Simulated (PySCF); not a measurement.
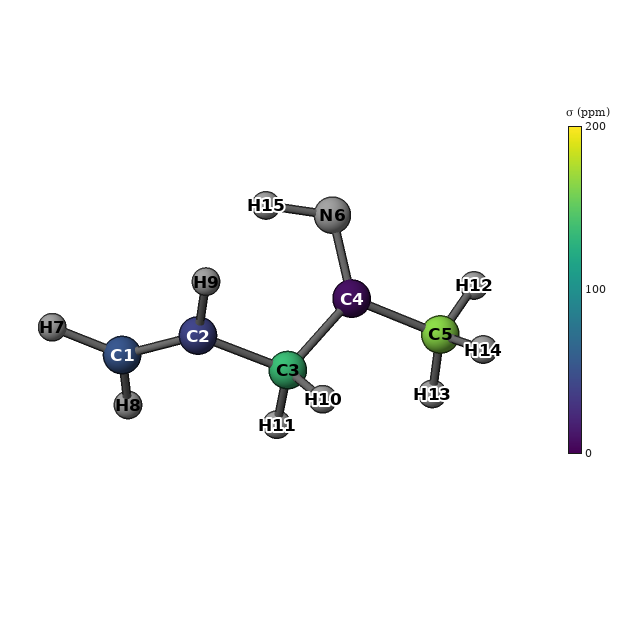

Atoms are coloured by their isotropic NMR shieldings (C only, the others grey). Geometry: a frame of a GFN2-xTB molecular-dynamics simulation, not a minimum. Level of theory: GIAO PBE0/pcSseg-1 NMR shielding, non-relativistic, gas phase (PySCF 2.14.0).

Q: Which C atom is the most shielded (lowest chemical shift)?

A: C5 (164.5 ppm).

Q: Which C atom is the least shielded (highest chemical shift)?

A: C4 (8.6 ppm).

Q: How wide is the range of C shifts?

A: 155.9 ppm.

List the isotropic NMR shieldings of the C atoms.

```csv
atom,σ (ppm)
C1,53.3
C2,40.6
C3,136.2
C4,8.6
C5,164.5
```

Cost: the PBE0/pcSseg-1 NMR shielding run behind this (15 atoms in its input) needed 8.1 s (wall time) on one thread of AMD EPYC 9R45, with a peak memory of 0.74 GiB. The host was shared, so the time is rough.
